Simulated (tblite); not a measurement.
C7H9N: molecular dynamics

- system: C7H9N
- method: GFN2-xTB Langevin dynamics, gas phase (tblite 0.8.0)

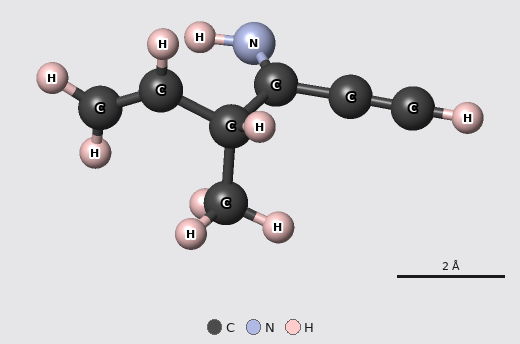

*The starting structure (ball-and-stick view, seen at a tilt).*

Input file:
```
{"job": {"kind": "md", "xc": "GFN2-xTB", "basis": "xTB", "temperature": 300, "steps": 2000, "every": 50}, "charge": 0, "multiplicity": 1}
C     -2.937842     1.783514    -0.168528
C     -2.044625     1.090143     0.234879
C     -0.953714     0.291814     0.676939
N     -1.108484    -0.448737     1.684740
C      0.299081     0.414539    -0.195102
C      0.068541    -0.429338    -1.452662
C      1.511481     0.023735     0.597262
C      2.117178    -1.149868     0.567412
H     -3.731849     2.382509    -0.504376
H     -0.284988    -0.991223     1.941587
H      0.398459     1.465251    -0.492851
H     -0.753047    -0.011929    -2.031224
H      0.965048    -0.436437    -2.068913
H     -0.186965    -1.453780    -1.190459
H      1.859124     0.788651     1.281911
H      1.806453    -1.949400    -0.083451
H      2.969152    -1.357413     1.192928
```

The first line tells a small driver script what to run in tblite; the rest is the geometry in Å.

Launched with:
```bash
OMP_NUM_THREADS=1 python <driver script> task.json out
```

What the program printed:
```
t/fs     T/K      E/eV
    0.0   259.0   -608.52889
   25.0   183.3   -608.12337
   50.0   341.3   -608.22355
   75.0   336.8   -608.11362
  100.0   244.2   -607.92408
  125.0   285.7   -608.03351
  150.0   267.3   -607.93029
  175.0   284.6   -607.86943
  200.0   282.5   -607.97577
  225.0   317.0   -607.94370
  250.0   265.7   -607.88166
  275.0   280.9   -607.93236
  300.0   329.7   -607.86743
  325.0   237.2   -607.76429
  350.0   281.4   -607.92077
  375.0   342.6   -607.78691
  400.0   450.0   -607.91651
  425.0   322.3   -607.74297
  450.0   374.1   -607.92748
  475.0   302.6   -607.76128
  500.0   427.6   -607.99473
  525.0   325.9   -607.84347
  550.0   317.0   -607.90953
  575.0   343.2   -607.94568
  600.0   276.3   -607.82157
  625.0   303.0   -607.77587
  650.0   264.2   -607.73218
  675.0   274.3   -607.89787
  700.0   319.6   -608.03453
  725.0   303.3   -607.80907
  750.0   310.2   -607.99557
  775.0   338.4   -608.08229
  800.0   303.1   -607.88556
  825.0   320.7   -608.04133
  850.0   289.1   -607.90814
  875.0   341.5   -608.08721
  900.0   338.4   -608.01412
  925.0   329.5   -608.11483
  950.0   241.8   -607.88176
  975.0   415.2   -608.07585
 1000.0   438.0   -608.05479
```

Trajectory as extended XYZ (Å, eV, eV/Å), 13 of the 41 frames kept, from step=0 to step=40:
```
17
Properties=species:S:1:pos:R:3:forces:R:3 step=0 time_fs=0.0 energy=-608.52889 temperature=259.0
C    -2.9378    1.7835   -0.1685    0.0070   0.0005   0.0019
C    -2.0446    1.0901    0.2349   -0.0061  -0.0034  -0.0021
C    -0.9537    0.2918    0.6769    0.0010   0.0009   0.0026
N    -1.1085   -0.4487    1.6847    0.0039   0.0045  -0.0029
C     0.2991    0.4145   -0.1951   -0.0009   0.0026   0.0024
C     0.0685   -0.4293   -1.4527   -0.0006  -0.0004   0.0015
C     1.5115    0.0237    0.5973   -0.0009   0.0029   0.0029
C     2.1172   -1.1499    0.5674    0.0005  -0.0050   0.0025
H    -3.7318    2.3825   -0.5044    0.0029  -0.0005  -0.0033
H    -0.2850   -0.9912    1.9416   -0.0051  -0.0048  -0.0039
H     0.3985    1.4653   -0.4929    0.0005   0.0016   0.0020
H    -0.7530   -0.0119   -2.0312   -0.0015  -0.0044   0.0026
H     0.9650   -0.4364   -2.0689   -0.0046   0.0027  -0.0002
H    -0.1870   -1.4538   -1.1905   -0.0002  -0.0030  -0.0001
H     1.8591    0.7887    1.2819    0.0019  -0.0012  -0.0028
H     1.8065   -1.9494   -0.0835    0.0005   0.0049  -0.0032
H     2.9692   -1.3574    1.1929    0.0018   0.0020   0.0000
17
Properties=species:S:1:pos:R:3:forces:R:3 step=3 time_fs=75.0 energy=-608.11362 temperature=336.8
C    -3.0667    1.8165   -0.1736   -2.5613   1.7274  -1.2795
C    -2.2225    1.1160    0.2354    3.1525  -1.8340   1.4501
C    -1.1364    0.3313    0.7617   -0.4432  -0.2561  -0.8690
N    -1.4897   -0.5047    1.6339   -0.0193   0.3469   0.2193
C     0.1531    0.3635   -0.0736    0.5217  -0.9120   0.4658
C    -0.1309   -0.5015   -1.2963    0.4685   0.1066  -0.5998
C     1.3275   -0.2030    0.7143   -0.6157   0.4270  -0.0869
C     2.1846   -1.1463    0.3667   -0.5646  -0.1275   0.5295
H    -3.9184    2.2566   -0.5868   -0.1526   0.3284  -0.0627
H    -0.7799   -1.1363    1.9581    0.4611  -0.3366   0.1722
H     0.3548    1.3619   -0.4481    0.0759   0.3752   0.2946
H    -1.0618   -0.1627   -1.6856   -0.9385   0.0509  -0.4974
H     0.6144   -0.2631   -2.1030   -0.4237  -0.8207   0.8606
H    -0.2422   -1.5658   -1.0172    0.4038   0.5817  -0.4235
H     1.3700    0.2202    1.6940    0.2594   0.2948   0.5794
H     2.0644   -1.6376   -0.5778    0.4365  -0.1455  -0.1316
H     2.8750   -1.5371    1.1159   -0.0604   0.1936  -0.6209
17
Properties=species:S:1:pos:R:3:forces:R:3 step=7 time_fs=175.0 energy=-607.86943 temperature=284.6
C    -2.6142    2.0340   -0.2756    0.0771  -1.6998   0.7941
C    -2.3144    1.0054    0.3161    0.1147   1.6839  -0.2735
C    -1.3632    0.0996    0.8839   -0.4746  -0.3978   0.2934
N    -1.6183   -0.7604    1.7987    0.1487   1.1275  -1.3996
C    -0.0310    0.2427    0.1224    0.0726  -0.4709   0.6018
C    -0.3227   -0.1705   -1.3386    1.4898   0.6817  -0.4413
C     0.9934   -0.5875    0.8997    1.5967   0.3208  -2.3753
C     2.0626   -1.1058    0.2535   -2.1413   0.7408   0.6538
H    -3.1031    2.7744   -0.8345   -0.1210   0.1163   0.0672
H    -0.8012   -1.3433    1.9555   -0.1867  -0.2145   0.3637
H     0.3384    1.3218    0.0679   -0.6217  -1.1206   0.3339
H    -1.1547    0.4306   -1.6562   -0.3909   0.0065  -0.2824
H     0.5450    0.1552   -1.9592   -0.4907  -0.2705   0.2930
H    -0.4962   -1.2151   -1.5819   -0.0731  -0.0213   0.6084
H     0.9126   -0.5603    1.9609    0.1310  -0.0214   0.4750
H     2.0453   -1.0386   -0.8260    0.4658  -0.2036   0.2597
H     2.8263   -1.6241    0.7770    0.4035  -0.2571   0.0279
17
Properties=species:S:1:pos:R:3:forces:R:3 step=10 time_fs=250.0 energy=-607.88166 temperature=265.7
C    -2.8856    2.3387    0.1587    0.3960  -0.5389   0.1384
C    -2.0800    1.4939    0.5172   -1.4563   0.8315  -0.7438
C    -1.3442    0.2690    0.7784    0.4775   3.7653  -1.0110
N    -1.8749   -0.5639    1.4961   -1.3763  -2.0640   1.2521
C     0.0151    0.2530    0.1616    0.4208  -1.2675   0.0786
C    -0.2093   -0.0023   -1.3209    2.3887   0.8323  -0.7863
C     0.9341   -0.7895    0.7894    0.1517   0.1880  -0.7555
C     1.8813   -1.3997    0.0899   -0.2986  -0.0879  -0.1131
H    -3.6158    3.0867   -0.1719    1.1492  -0.8942   0.5524
H    -1.2928   -1.3803    1.5157    0.1183  -0.9369   0.5895
H     0.4917    1.2210    0.2847    0.0644   0.3065   0.0904
H    -0.7444    0.8418   -1.6927   -1.1852   0.1095  -0.3996
H     0.8056    0.1972   -1.8418   -1.3362  -1.0694   0.5305
H    -0.6415   -0.9886   -1.5139    0.2269   0.5429  -0.1706
H     0.8175   -0.9837    1.8471    0.1922   0.2885   0.0703
H     1.9582   -1.3893   -0.9922   -0.0146   0.4102   0.3006
H     2.6334   -2.0040    0.5435    0.0815  -0.4158   0.3772
17
Properties=species:S:1:pos:R:3:forces:R:3 step=13 time_fs=325.0 energy=-607.76429 temperature=237.2
C    -2.5660    2.7134    0.4002    1.5162  -3.0485   0.4429
C    -2.0714    1.6031    0.5281   -0.1353   1.0719   0.1170
C    -1.4377    0.2965    0.7658   -0.0194   1.9466  -1.9275
N    -2.1086   -0.5652    1.3295   -0.9349  -2.2491   1.6142
C    -0.0956    0.0968    0.1172    2.1277   1.9413   0.4647
C    -0.1814    0.2368   -1.4164   -0.4573  -2.9528   0.1401
C     0.7600   -0.9404    0.7935    0.4973  -0.5492  -1.3567
C     1.8028   -1.6203    0.3503    0.5348   0.0057  -1.9746
H    -2.8586    3.6951    0.3692   -0.5013   0.9068  -0.1873
H    -1.6219   -1.4750    1.4666   -0.4517   0.6312  -0.1487
H     0.5101    1.0274    0.4286   -0.6485  -0.5197  -0.2705
H    -0.8845    1.0338   -1.5590    0.2813   0.5192  -0.7025
H     0.8114    0.2610   -1.9061   -0.7868   0.5627   0.4087
H    -0.6780   -0.7262   -1.8178    0.5755   1.2991   0.4297
H     0.5986   -1.0697    1.8089   -0.6958   0.1071   1.8804
H     2.1002   -1.5977   -0.7245   -0.3193   0.1166   0.8605
H     2.4859   -2.2409    0.9212   -0.5826   0.2111   0.2096
17
Properties=species:S:1:pos:R:3:forces:R:3 step=17 time_fs=425.0 energy=-607.74297 temperature=322.3
C    -2.3909    2.7952    0.8710    0.1894   1.3383   0.4237
C    -2.1000    1.6389    0.8361    0.6803  -1.1420   0.0580
C    -1.5797    0.2947    0.8153    1.6655   2.6710  -1.1136
N    -2.3570   -0.6347    1.0098   -0.2239  -2.3957   0.4735
C    -0.0493    0.3424    0.3560   -0.2465   1.1889   1.3250
C    -0.0703    0.6527   -1.1432    1.0005  -2.4401  -0.0985
C     0.7712   -0.7527    0.9495    0.6691  -1.9253  -1.4933
C     1.4823   -1.7196    0.3453   -0.0281  -0.0073   2.7623
H    -2.4323    3.8379    1.0639   -0.4017  -0.3539  -0.2972
H    -1.8909   -1.5557    1.0024   -0.4378   0.1968  -0.0243
H     0.4416    1.2142    0.8392   -0.6189   0.1651   0.0665
H    -0.5849    1.5433   -1.3678   -0.7609   0.8749   0.0052
H     0.9776    0.7926   -1.5660   -1.2910  -0.7049   0.4659
H    -0.6433   -0.2375   -1.5326    0.9219   0.9998  -0.5715
H     0.8291   -0.8369    2.0039   -0.4325   0.5670   0.9201
H     1.5604   -1.8257   -0.6749    0.1591  -0.2119  -1.8172
H     2.0525   -2.4721    0.9907   -0.8444   1.1796  -1.0845
17
Properties=species:S:1:pos:R:3:forces:R:3 step=20 time_fs=500.0 energy=-607.99473 temperature=427.6
C    -2.8817    2.7448    1.1090    0.1465  -0.5463   0.0168
C    -2.2179    1.7502    1.0313    0.8197  -1.7396  -0.4238
C    -1.4644    0.5040    0.8399   -1.1626   0.2024   1.0852
N    -2.0246   -0.6064    1.1803    1.1248   1.2963  -0.8026
C    -0.0333    0.6117    0.3095   -0.4741  -0.5490  -0.5894
C    -0.1314    0.3949   -1.2037   -0.6738   1.3116  -0.9042
C     0.6756   -0.5526    0.8777    0.7590  -0.6571   0.9852
C     1.1673   -1.6322    0.2968    0.9393  -0.3102   1.2373
H    -3.5853    3.4861    1.2531   -0.2765   0.7284   0.0597
H    -1.3700   -1.3915    1.0041   -0.6054   0.2629   0.2022
H     0.4439    1.5918    0.5698   -0.4016  -0.7769  -0.2522
H    -0.7916    1.2360   -1.5596    0.7507  -0.8297  -0.2269
H     0.8607    0.4477   -1.6526   -0.1090   0.3446  -0.0383
H    -0.5583   -0.5602   -1.5655   -0.0517   0.5257   0.7570
H     0.6938   -0.5826    1.9439   -0.0412   0.2445   0.8535
H     1.2895   -1.6755   -0.7354   -0.0034  -0.3997  -1.4034
H     1.6772   -2.4407    0.8795   -0.7406   0.8920  -0.5561
17
Properties=species:S:1:pos:R:3:forces:R:3 step=23 time_fs=575.0 energy=-607.94568 temperature=343.2
C    -2.8071    2.6731    1.1543   -0.3570   1.5185   0.1500
C    -2.0917    1.7181    1.1485    0.4937  -1.3433  -0.3332
C    -1.3989    0.4925    0.9534    0.9533  -2.1693  -0.1333
N    -1.8930   -0.6276    1.3164   -0.4395   1.7556   0.2746
C    -0.0135    0.6384    0.1688   -1.4286   1.3624   2.0501
C    -0.3988    0.7472   -1.2761   -0.7916  -0.4998  -0.4005
C     0.9504   -0.4570    0.4335    0.9623   2.4705   0.5317
C     0.7574   -1.7150    0.2309    2.9737  -1.9116   0.2124
H    -3.2061    3.6566    1.2272   -0.0504  -0.5240  -0.0122
H    -1.4024   -1.5080    1.2421    0.3924   0.3461  -0.3256
H     0.3638    1.6383    0.5013    0.1321  -0.6565  -0.1522
H    -1.1896    1.4978   -1.4300    0.3624  -0.2708  -0.0031
H     0.4938    1.0169   -1.7924    0.3865   0.1772  -0.8317
H    -0.7616   -0.2381   -1.6124    0.1097   0.4789  -0.1355
H     1.9587   -0.1601    0.8055   -0.9240   0.0261  -0.2517
H    -0.0327   -2.2401   -0.1504   -1.8237  -0.7431  -0.7888
H     1.6842   -2.3212    0.3474   -0.9513  -0.0169   0.1492
17
Properties=species:S:1:pos:R:3:forces:R:3 step=27 time_fs=675.0 energy=-607.89787 temperature=274.3
C    -2.7801    2.7115    1.4441   -0.5707   1.7123   0.1966
C    -2.3354    1.6132    1.3813    1.3733  -1.4212  -1.0476
C    -1.5680    0.4195    1.1384    0.8096   0.8439   0.3447
N    -1.9157   -0.5510    1.8399    0.1408  -1.9447   0.2752
C    -0.2596    0.5180    0.3057   -0.9070  -0.4461  -1.1391
C    -0.5592    0.8746   -1.1629   -0.6092  -0.1436  -0.0220
C     0.6034   -0.7487    0.4711   -1.4652   0.7604  -1.4714
C     0.8215   -1.8410   -0.2527   -1.2846   0.7766  -0.9307
H    -3.1564    3.6845    1.5970   -0.1517  -0.2064   0.0183
H    -1.3254   -1.4103    1.7645   -0.5167   0.7553  -0.0042
H     0.2868    1.4090    0.6048    0.3058  -0.1651   0.7795
H    -0.9650    1.9140   -1.2418    0.6141  -0.9228  -0.0818
H     0.3422    0.6734   -1.7193    0.4408   0.7210  -0.2258
H    -1.2597    0.1942   -1.6276   -0.5935  -0.1239   0.1556
H     1.0479   -0.6447    1.3895    1.4490  -0.1412   2.0017
H     0.3020   -2.1060   -1.2127    0.6873   0.5324   1.0722
H     1.5349   -2.5324    0.1150    0.2778  -0.5871   0.0788
17
Properties=species:S:1:pos:R:3:forces:R:3 step=30 time_fs=750.0 energy=-607.99557 temperature=310.2
C    -2.9114    2.7444    1.4050   -1.5823   2.1909  -0.3676
C    -2.2486    1.7676    1.4487    2.0907  -2.9376  -0.2671
C    -1.5192    0.4941    1.3362   -1.5540  -0.4913   0.6316
N    -2.1130   -0.4994    1.8835    0.8451   0.3882  -0.2370
C    -0.3449    0.4394    0.3792   -0.5630   0.6005  -1.1118
C    -1.0165    0.4389   -1.0199   -0.8375   1.0741  -0.1625
C     0.5160   -0.7785    0.5968    0.6390   0.0347   1.4894
C     1.1166   -1.6374   -0.2309   -1.5809   1.5651  -0.5205
H    -3.5444    3.5937    1.2658    0.4457  -0.4274   0.3198
H    -1.6805   -1.4373    1.7754   -0.1436   0.8294  -0.0933
H     0.1950    1.3895    0.4764    0.3591  -0.2281   0.1543
H    -1.9207    1.1133   -1.1562    0.9287  -0.6639   0.7809
H    -0.3895    0.7446   -1.8475    0.5844  -0.1831   0.1337
H    -1.3431   -0.5613   -1.1528   -0.4372  -0.8484  -0.5158
H     0.6735   -0.8585    1.7151    0.0976  -0.3096  -1.1650
H     0.9436   -1.5411   -1.3185    0.3070  -0.1857   0.7725
H     1.6737   -2.4614    0.1236    0.4011  -0.4076   0.1582
17
Properties=species:S:1:pos:R:3:forces:R:3 step=33 time_fs=825.0 energy=-608.04133 temperature=320.7
C    -2.8071    2.8856    1.4552   -0.6506   1.7192   0.0626
C    -2.4180    1.7741    1.4320    1.5625  -3.9312   0.1504
C    -1.6814    0.4887    1.4322   -0.6466   1.7727  -0.9924
N    -1.8519   -0.3514    2.3325   -1.1929   0.8261   0.6894
C    -0.6213    0.4744    0.3119   -0.8583   0.6861   0.1201
C    -1.1128    0.0107   -1.0458    0.7857  -0.3405  -0.5336
C     0.5024   -0.3443    0.7712    1.6069  -0.5158   0.7073
C     1.0370   -1.3978    0.1401   -0.1440   0.1186   0.9597
H    -3.1979    3.8398    1.5136   -0.3131   0.6582  -0.0385
H    -1.2439   -1.1231    2.3170    0.8307  -1.2983  -0.1077
H    -0.3937    1.5460    0.2808    0.6386  -0.0046  -0.3295
H    -1.8593    0.6129   -1.4851   -0.9448   0.9451  -0.1145
H    -0.2898   -0.0036   -1.7989   -0.3597  -0.0931   0.7344
H    -1.5278   -0.9746   -0.9481   -0.0794  -0.5800  -0.0653
H     0.9228    0.0094    1.7701   -0.2744  -0.5571  -1.3637
H     0.6329   -1.8914   -0.7549    0.4034   0.5936   0.5885
H     1.8816   -1.8809    0.6407   -0.3638   0.0010  -0.4672
17
Properties=species:S:1:pos:R:3:forces:R:3 step=37 time_fs=925.0 energy=-608.11483 temperature=329.5
C    -2.9753    3.2349    1.6732    0.5885  -0.9566  -0.3015
C    -2.3903    2.2040    1.4205   -0.7508   1.3798   0.1660
C    -1.7436    0.9509    1.3615    1.0124   0.3334  -1.1327
N    -2.0595    0.1363    2.2300   -0.9524  -1.1121   2.2195
C    -0.7405    0.6534    0.2511    0.1127  -0.7292  -0.2878
C    -1.5372   -0.1030   -0.8224    1.2934   1.4388  -1.6883
C     0.4307   -0.1347    0.7364    1.1510   0.3438   2.1177
C     0.7073   -1.4308    0.6004   -0.0414   1.8150   0.3591
H    -3.4668    4.1435    1.8620    0.0209  -0.0007  -0.0824
H    -1.5595   -0.7378    2.3182    0.1236  -0.1682  -0.3826
H    -0.3391    1.5826   -0.1055    0.0251   0.6463  -0.5672
H    -2.3034    0.5997   -1.1823    0.1601  -0.5094  -0.1859
H    -0.8501   -0.4176   -1.6725   -0.7842   0.6681   0.7951
H    -1.9714   -0.9910   -0.4834   -0.7577  -1.0509   0.8003
H     1.0793    0.4624    1.4791   -0.8808  -0.7844  -1.1176
H     0.1334   -1.9846   -0.0700   -0.5544  -1.0809  -0.6698
H     1.5331   -1.8669    1.1144    0.2338  -0.2326  -0.0418
17
Properties=species:S:1:pos:R:3:forces:R:3 step=40 time_fs=1000.0 energy=-608.05479 temperature=438.0
C    -2.6272    3.3884    1.3310   -0.6613   2.0452  -0.3236
C    -2.4454    2.2219    1.4106    1.1362  -2.4893   0.6610
C    -1.8370    0.9155    1.5380    0.3831   1.8885  -3.2136
N    -2.2608    0.0776    2.3139   -0.9382  -1.7017   2.2329
C    -0.8581    0.6579    0.3378    1.1640  -0.0756   1.1096
C    -1.6333   -0.0894   -0.7426    0.2305  -0.8395   0.9371
C     0.3632   -0.1014    0.9176   -0.5360   2.3413  -0.5333
C     0.6006   -1.3743    0.8311    0.7964  -0.3893   0.5694
H    -2.9821    4.3654    1.1797    0.0314   0.0618   0.0668
H    -1.8260   -0.8409    2.3029    0.0982   0.0057  -0.0739
H    -0.5340    1.6533   -0.0384   -0.0270  -0.5945   0.1106
H    -2.4519    0.5121   -1.0053   -1.3260   0.8063  -0.3366
H    -1.0656   -0.2116   -1.6521    0.3852  -0.4428   0.0417
H    -2.0474   -1.0452   -0.3353    0.5734   0.6104  -0.5372
H     1.1141    0.5467    1.4095   -0.6937  -0.3266  -0.1616
H     0.0626   -2.1150    0.3592   -1.5726  -0.9173  -1.0568
H     1.4376   -1.8269    1.2928    0.9565   0.0173   0.5074
```

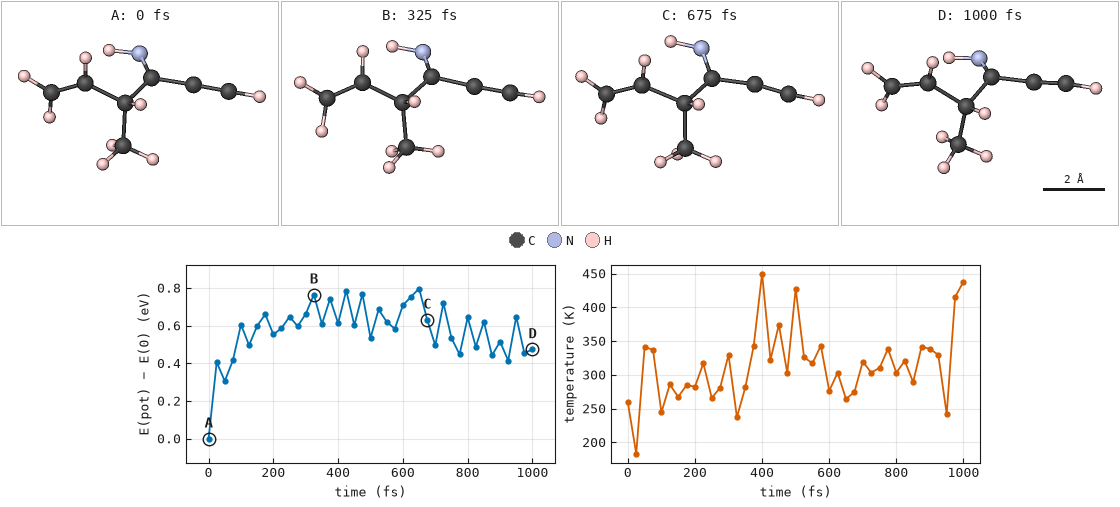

*Frames of the molecular dynamics (ball-and-stick, seen at a tilt) above the curves, on which the letters mark them.*

The trajectory kept here has 41 frames over 1000 fs. The temperature starts at 259 K, ranges from 183 to 450 K and averages 325 K over the second half. The potential energy ends 0.474 eV above its first value. After an unweighted best fit of the last frame on the first, the root-mean-square displacement is 0.37 Å, and H9 has moved furthest (0.68 Å).

Results in brief:

```tsv
quantity	value
outcome	finished
mean temperature over the second half	325 K
trajectory	41 frames kept, 1000 fs
hardware	1 CPU thread, shared host
wall time	38 s
peak memory	0.18 GiB
```

Hardware used: one thread of Intel Xeon at 2.5 GHz. The machine was shared with other jobs.
